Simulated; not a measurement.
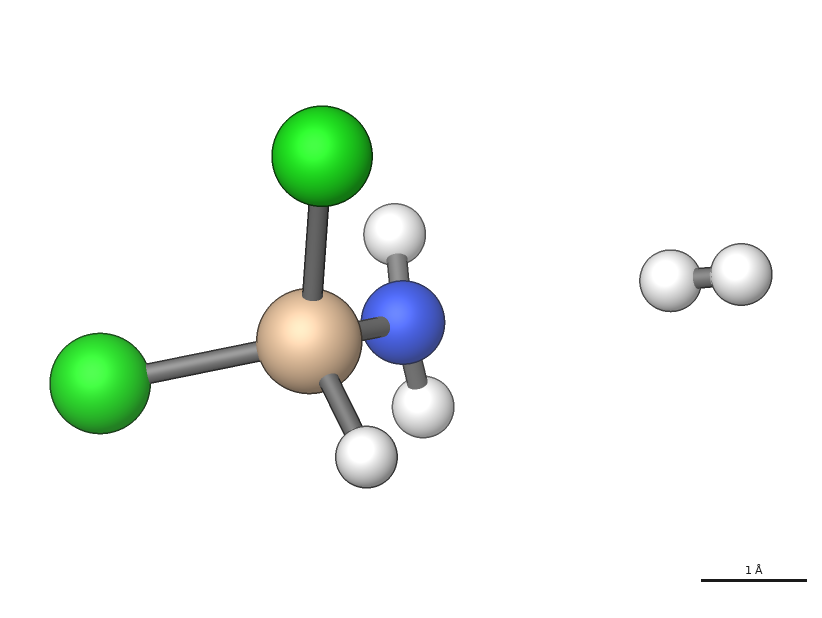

A ball-and-stick model of a molecule. Every bond is drawn as one stick, whatever its order. Colours: silicon light orange, nitrogen blue, chlorine green, hydrogen white.

Computed geometry: PBE0-D4/def2-TZVP optimisation. No frequency run is at hand to confirm it as a minimum.

**Count the atoms of each element.**

Cl₂H₅NSi, 9 atoms: 2 chlorine, 5 hydrogen, 1 nitrogen and 1 silicon. Judged by distances it falls into 2 fragments: Cl2H3NSi, H2.

**Give the symmetry (Schoenflies symbol).**

C1.

Timing: the PBE0-D4/def2-TZVP run behind this (9 atoms in its input) took 1.8 min on 4 threads of Arm Neoverse V1. The host was shared, so the time is rough. The program was a development build.
